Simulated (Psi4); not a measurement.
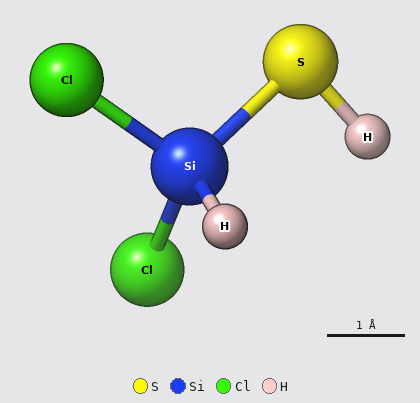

*The structure (ball-and-stick view, seen at a tilt).*

Bond lengths as drawn: Cl–Si 2.04 Å, H–S 1.35 Å, H–Si 1.47 Å and S–Si 2.11 Å.

Single-point calculation, with input and output: SiH2SCl2

- system: SiH2SCl2, SMILES S[SiH](Cl)Cl
- method: MP2/def2-TZVP, RHF (Psi4 1.11)

The geometry comes from this level: PBE0-D4/def2-TZVP.

### Input file (cl2h2ssi.in)
```
memory 1600 MB

molecule mol {
  S     -1.479200     0.743900    -0.447400
  Si     0.298900    -0.115500     0.304700
  Cl    -0.078900    -0.550300     2.257200
  Cl     0.810100    -1.815900    -0.703600
  H     -0.968900     0.884900    -1.684800
  H      1.460000     0.788900     0.227800
  symmetry c1
}

set {
  basis           def2-TZVP
  scf_type        df
  num_frozen_docc 20
  guess           sadno
}

energy_value, wavefunction = energy("mp2", return_wfn=True)
print_variables()
```

Launch command:
```bash
psi4 cl2h2ssi.in cl2h2ssi.out -n 1
```

### Output
```
Psi4 1.11 release

   => Loading Basis Set <=

    Name: DEF2-TZVP
    Role: ORBITAL
    Keyword: BASIS

         ---------------------------------------------------------
                                   SCF
                              RHF Reference
                        1 Threads,   1525 MiB Core
         ---------------------------------------------------------

  ==> Geometry <==

    Molecular point group: c1
    Full point group: C1

    Geometry (in Angstrom), charge = 0, multiplicity = 1:

       Center              X                  Y                   Z               Mass
    ------------   -----------------  -----------------  -----------------  -----------------
         S           -1.381653473501     1.202600785135    -0.804326712880    31.972071174400
         SI           0.396446526499     0.343200785135    -0.052226712880    27.976926534650
         CL           0.018646526499    -0.091599214865     1.900273287120    34.968852682000
         CL           0.907646526499    -1.357199214865    -1.060526712880    34.968852682000
         H           -0.871353473501     1.343600785135    -2.041726712880     1.007825032230
         H            1.557546526499     1.247600785135    -0.129126712880     1.007825032230

  Running in c1 symmetry.

  Rotational constants: A =      0.08267  B =      0.07785  C =      0.04313 [cm^-1]
  Rotational constants: A =   2478.51374  B =   2333.74797  C =   1292.90074 [MHz]
  Nuclear repulsion =  338.953449621392451

  Charge       = 0
  Multiplicity = 1
  Electrons    = 66
  Nalpha       = 33
  Nbeta        = 33

  ==> Algorithm <==

  SCF Algorithm Type is DF.
  DIIS enabled.
  MOM disabled.
  Fractional occupation disabled.
  Guess Type is SADNO.
  Energy threshold   = 1.00e-08
  Density threshold  = 1.00e-08
  Integral threshold = 1.00e-12

  ==> Primary Basis <==

  Basis Set: DEF2-TZVP
    Blend: DEF2-TZVP
    Number of shells: 60
    Number of basis functions: 160
    Number of Cartesian functions: 180
    Spherical Harmonics?: true
    Max angular momentum: 3

   => Loading Basis Set <=

    Name: (DEF2-TZVP AUX)
    Role: JKFIT
    Keyword: DF_BASIS_SCF

  ==> Integral Setup <==

  DFHelper Memory: AOs need 0.107 GiB; user supplied 1.118 GiB.
  SCF_SUBTYPE=INCORE selected. In-core MEM_DF algorithm will be used.
  Using in-core AOs.

  ==> MemDFJK: Density-Fitted J/K Matrices <==

    J tasked:                   Yes
    K tasked:                   Yes
    wK tasked:                   No
    Memory [MiB]:              1144
    Algorithm:                 Core
    Schwarz Cutoff:           1E-12
    Mask sparsity (%):       4.8047
    Fitting Condition:        1E-10

   => Auxiliary Basis Set <=

  Basis Set: (DEF2-TZVP AUX)
    Blend: DEF2-UNIVERSAL-JKFIT
    Number of shells: 164
    Number of basis functions: 548
    Number of Cartesian functions: 660
    Spherical Harmonics?: true
    Max angular momentum: 4

  Minimum eigenvalue in the overlap matrix is 3.2645924704E-03.
  Reciprocal condition number of the overlap matrix is 6.6592113123E-04.
    Using symmetric orthogonalization.

  ==> Pre-Iterations <==

   -------------------------------------------------------
    Irrep   Nso     Nmo     Nalpha   Nbeta   Ndocc  Nsocc
   -------------------------------------------------------
     A        160     160      33      33      33       0
   -------------------------------------------------------
    Total     160     160      33      33      33       0
   -------------------------------------------------------

  ==> Iterations <==

                           Total Energy        Delta E     RMS |[F,P]|

   @DF-RHF iter   1: -1605.81005171969218   -1.60581e+03   1.16287e-02 ADIIS/DIIS
   @DF-RHF iter   2: -1606.64292706614469   -8.32875e-01   3.65203e-03 ADIIS/DIIS
   @DF-RHF iter   3: -1606.79405147415309   -1.51124e-01   1.22467e-03 ADIIS/DIIS
   @DF-RHF iter   4: -1606.81514189355721   -2.10904e-02   2.07109e-04 ADIIS/DIIS
   @DF-RHF iter   5: -1606.81624094548101   -1.09905e-03   6.51266e-05 DIIS
   @DF-RHF iter   6: -1606.81642325376038   -1.82308e-04   1.35047e-05 DIIS
   @DF-RHF iter   7: -1606.81643008011292   -6.82635e-06   4.12255e-06 DIIS
   @DF-RHF iter   8: -1606.81643061005570   -5.29943e-07   8.99300e-07 DIIS
   @DF-RHF iter   9: -1606.81643064057994   -3.05242e-08   2.36909e-07 DIIS
   @DF-RHF iter  10: -1606.81643064285345   -2.27351e-09   6.84357e-08 DIIS
   @DF-RHF iter  11: -1606.81643064306286   -2.09411e-10   2.06691e-08 DIIS
   @DF-RHF iter  12: -1606.81643064308446   -2.16005e-11   5.79383e-09 DIIS
  Energy and wave function converged.

  ==> Post-Iterations <==

    Orbital Energies [Eh]
    ---------------------

    Doubly Occupied:

       1A   -104.844000     2A   -104.842611     3A    -91.971059
       4A    -68.880820     5A    -10.574056     6A    -10.572634
       7A     -8.977898     8A     -8.040672     9A     -8.039620
      10A     -8.039604    11A     -8.039221    12A     -8.038205
      13A     -8.038171    14A     -6.659048    15A     -6.658419
      16A     -6.657595    17A     -6.220769    18A     -4.328236
      19A     -4.327684    20A     -4.326601    21A     -1.133401
      22A     -1.103207    23A     -0.993012    24A     -0.711510
      25A     -0.593997    26A     -0.567487    27A     -0.554023
      28A     -0.519947    29A     -0.485512    30A     -0.484589
      31A     -0.470408    32A     -0.450921    33A     -0.402838

    Virtual:

      34A      0.124710    35A      0.128010    36A      0.144454
      37A      0.146301    38A      0.191894    39A      0.252650
      40A      0.257383    41A      0.268828    42A      0.281724
      43A      0.298318    44A      0.326657    45A      0.341082
      46A      0.346126    47A      0.362172    48A      0.390254
      49A      0.439877    50A      0.457110    51A      0.469377
      52A      0.493261    53A      0.503696    54A      0.513316
      55A      0.530573    56A      0.548760    57A      0.575536
      58A      0.592894    59A      0.604488    60A      0.627745
      61A      0.663754    62A      0.691853    63A      0.699367
      64A      0.720352    65A      0.732845    66A      0.771871
      67A      0.819696    68A      0.825509    69A      0.851843
      70A      0.874756    71A      0.884750    72A      0.907282
      73A      0.947903    74A      1.000445    75A      1.125417
      76A      1.190566    77A      1.196308    78A      1.204887
      79A      1.260007    80A      1.336382    81A      1.366166
      82A      1.381393    83A      1.401176    84A      1.405561
      85A      1.461669    86A      1.470345    87A      1.488356
      88A      1.518795    89A      1.621579    90A      1.643868
      91A      1.708300    92A      1.761541    93A      1.779742
      94A      1.789387    95A      1.806602    96A      1.835010
      97A      1.881291    98A      1.912498    99A      1.990089
     100A      2.024317   101A      2.062603   102A      2.076355
     103A      2.094935   104A      2.102920   105A      2.113179
     106A      2.125298   107A      2.150455   108A      2.172878
     109A      2.173777   110A      2.198081   111A      2.213655
     112A      2.229099   113A      2.261645   114A      2.271688
     115A      2.316518   116A      2.333933   117A      2.376740
     118A      2.393400   119A      2.393954   120A      2.397370
     121A      2.417750   122A      2.455109   123A      2.463904
     124A      2.506844   125A      2.523652   126A      2.537079
     127A      2.542283   128A      2.544598   129A      2.573406
     130A      2.600411   131A      2.619743   132A      2.646523
     133A      2.656485   134A      2.714907   135A      2.741754
     136A      2.859896   137A      2.883144   138A      2.922669
     139A      2.936066   140A      2.958163   141A      3.081247
     142A      3.205544   143A      3.224743   144A      3.328103
     145A      6.716238   146A      6.819198   147A      6.833246
     148A      9.565814   149A      9.648079   150A      9.805595
     151A     11.175888   152A     11.494657   153A     11.505061
     154A     11.506572   155A     11.538716   156A     11.857510
     157A     12.123818   158A     19.414336   159A     25.577173
     160A     25.765461

    Final Occupation by Irrep:
              A
    DOCC [    33 ]
    NA   [    33 ]
    NB   [    33 ]

  @DF-RHF Final Energy: -1606.81643064308446

   => Energetics <=

    Nuclear Repulsion Energy =            338.9534496213924513
    One-Electron Energy =               -2898.4442078547026540
    Two-Electron Energy =                 952.6743275902258574
    Total Energy =                      -1606.8164306430844590

Computation Completed

Properties will be evaluated at   0.000000,   0.000000,   0.000000 [a0]

Properties computed using the SCF density matrix

 Multipole Moments:

 ------------------------------------------------------------------------------------
     Multipole            Electronic (a.u.)      Nuclear  (a.u.)        Total (a.u.)
 ------------------------------------------------------------------------------------

 L = 1.  Multiply by 2.5417464519 to convert [e a0] to [Debye]
 Dipole X            :          0.4417411           -0.2324916            0.2092495
 Dipole Y            :         -3.3854517            3.7946680            0.4092163
 Dipole Z            :          2.3854602           -2.8262046           -0.4407443
 Magnitude           :                                                    0.6367879

 ------------------------------------------------------------------------------------

	total time  =          2 seconds =       0.03 minutes

  //>>>>>>>>>>>>>>>>>>>>>>>>>>>>>>>>>>>//
  //               DFMP2               //
  //<<<<<<<<<<<<<<<<<<<<<<<<<<<<<<<<<<<//

   => Loading Basis Set <=

    Name: (DEF2-TZVP AUX)
    Role: RIFIT
    Keyword: DF_BASIS_MP2

	 --------------------------------------------------------
	                          DF-MP2
	      2nd-Order Density-Fitted Moller-Plesset Theory
	              RMP2 Wavefunction,   1 Threads

	 --------------------------------------------------------

   => Auxiliary Basis Set <=

  Basis Set: (DEF2-TZVP AUX)
    Blend: DEF2-TZVP-RI
    Number of shells: 130
    Number of basis functions: 482
    Number of Cartesian functions: 616
    Spherical Harmonics?: true
    Max angular momentum: 4

	 --------------------------------------------------------
	                 NBF =   160, NAUX =   482
	 --------------------------------------------------------
	   CLASS    FOCC     OCC    AOCC    AVIR     VIR    FVIR
	   PAIRS      20      33      13     127     127       0
	 --------------------------------------------------------

	-----------------------------------------------------------
	 ==================> DF-MP2 Energies <====================
	-----------------------------------------------------------
	 Reference Energy          =   -1606.8164306430844590 [Eh]
	 Singles Energy            =      -0.0000000000000000 [Eh]
	 Same-Spin Energy          =      -0.1613328168625268 [Eh]
	 Opposite-Spin Energy      =      -0.4932255632215680 [Eh]
	 Correlation Energy        =      -0.6545583800840948 [Eh]
	 Total Energy              =   -1607.4709890231686131 [Eh]
	-----------------------------------------------------------
	 ================> DF-SCS-MP2 Energies <==================
	-----------------------------------------------------------
	 SCS Same-Spin Scale       =       0.3333333333333333 [-]
	 SCS Opposite-Spin Scale   =       1.2000000000000000 [-]
	 SCS Same-Spin Energy      =      -0.0537776056208423 [Eh]
	 SCS Opposite-Spin Energy  =      -0.5918706758658816 [Eh]
	 SCS Correlation Energy    =      -0.6456482814867238 [Eh]
	 SCS Total Energy          =   -1607.4620789245711876 [Eh]
	-----------------------------------------------------------

	total time  =          1 seconds =       0.02 minutes

  Variable Map:
  ----------------------------------------------------------------------------
  "CURRENT CORRELATION ENERGY"           =>      -0.654558380084
  "CURRENT ENERGY"                       =>   -1607.470989023169
  "CURRENT REFERENCE ENERGY"             =>   -1606.816430643084
  "CUSTOM SCS-MP2 CORRELATION ENERGY"    =>      -0.645648281487
  "CUSTOM SCS-MP2 TOTAL ENERGY"          =>   -1607.462078924571
  "DD SOLVATION ENERGY"                  =>       0.000000000000
  "HF KINETIC ENERGY"                    =>    1606.865379660689
  "HF POTENTIAL ENERGY"                  =>   -3213.681810303774
  "HF TOTAL ENERGY"                      =>   -1606.816430643084
  "HF VIRIAL RATIO"                      =>       1.999969537574
  "MP2 CORRELATION ENERGY"               =>      -0.654558380084
  "MP2 DOUBLES ENERGY"                   =>      -0.654558380084
  "MP2 OPPOSITE-SPIN CORRELATION ENERGY" =>      -0.493225563222
  "MP2 SAME-SPIN CORRELATION ENERGY"     =>      -0.161332816863
  "MP2 SINGLES ENERGY"                   =>      -0.000000000000
  "MP2 TOTAL ENERGY"                     =>   -1607.470989023169
  "NUCLEAR REPULSION ENERGY"             =>     338.953449621392
  "ONE-ELECTRON ENERGY"                  =>   -2898.444207854703
  "PCM POLARIZATION ENERGY"              =>       0.000000000000
  "PE ENERGY"                            =>       0.000000000000
  "SCF ITERATION ENERGY"                 =>   -1606.816430643084
  "SCF ITERATIONS"                       =>      12.000000000000
  "SCF TOTAL ENERGY"                     =>   -1606.816430643084
  "SCS-MP2 CORRELATION ENERGY"           =>      -0.645648281487
  "SCS-MP2 TOTAL ENERGY"                 =>   -1607.462078924571
  "TWO-ELECTRON ENERGY"                  =>     952.674327590226

  Array Variable Map:
  ----------------------------------------------------------------------------
  "CURRENT DIPOLE"                       =>       0.209249519391 ... -0.440744346361 1 by 3
  "SCF DIPOLE"                           =>       0.209249519391 ... -0.440744346361 1 by 3
  "SCF TOTAL ENERGIES"                   =>   -1605.810051719692 ... -1606.816430643084 1 by 12

    Psi4 run time: 0:00:02.57
```

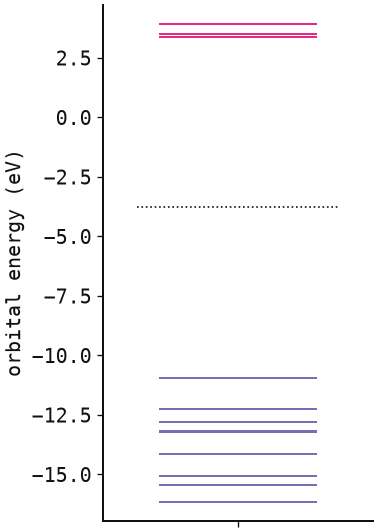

*Orbital energies near the frontier (SCF reference); the dotted line parts filled from empty levels, and levels within 0.02 eV of each other stand side by side.*

Highest filled −10.96 eV, lowest empty 3.39 eV, 14.35 eV apart.

### Summary

```tsv
quantity	value
outcome	converged
total energy	−1607.470989 hartree
SCF energy	−1606.816431 hartree
MP2 energy	−1607.470989 hartree
correlation energy	−0.654558 hartree
basis functions	160
HOMO of the SCF reference	−10.96 eV
LUMO of the SCF reference	3.39 eV
hardware	1 thread of Intel Xeon @ 2.90GHz (Ice Lake), 16 GiB of memory available, shared host
wall time	3.6 s
peak memory	0.32 GiB
```
